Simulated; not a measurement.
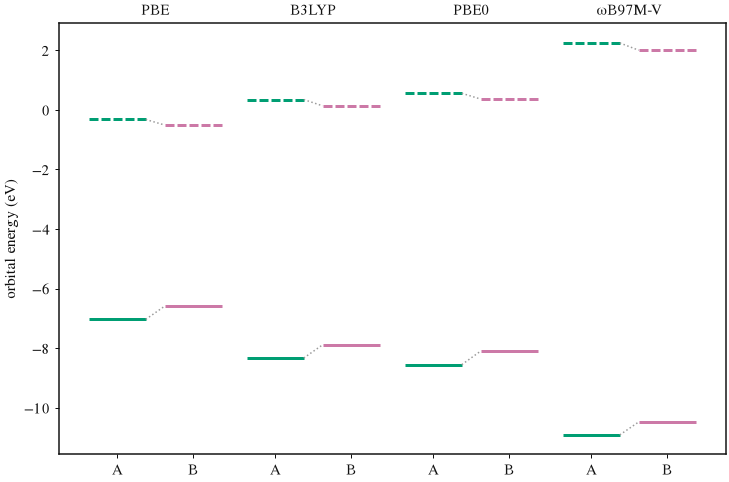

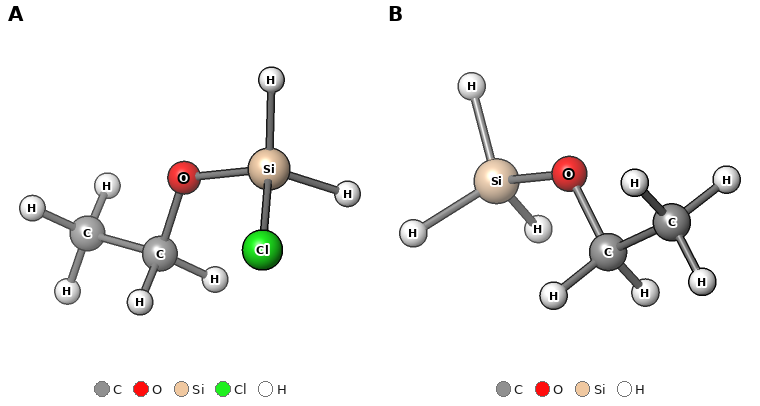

One change: A, C₂H₇ClOSi (SMILES CCO[SiH2]Cl), becomes B, C₂H₈OSi (SMILES CCO[SiH3]). Cl on Si is replaced by H. HOMO (solid) and LUMO (dashed) computed in def2-TZVPP at PBE0-D4/def2-TZVP geometries, both minima by their frequencies, gas phase. Empty levels above zero depend strongly on the basis.

What does the change do to HOMO and LUMO?

PBE: the HOMO rises by 0.44 eV, the LUMO falls by 0.19 eV, and the separation goes from 6.71 to 6.08 eV. B3LYP: the HOMO rises by 0.45 eV, the LUMO falls by 0.21 eV, and the separation goes from 8.68 to 8.02 eV. PBE0: the HOMO rises by 0.46 eV, the LUMO falls by 0.20 eV, and the separation goes from 9.11 to 8.46 eV. ωB97M-V: the HOMO rises by 0.44 eV, the LUMO falls by 0.25 eV, and the separation goes from 13.16 to 12.47 eV.

Do the functionals agree on the effect?

They agree on the direction for both levels; the HOMO shift lies between 0.44 and 0.46 eV and the LUMO shift between −0.25 and −0.19 eV, while the separations themselves differ by up to 6.4 eV between functionals.

Known limits of this run: one conformer of each flexible molecule.
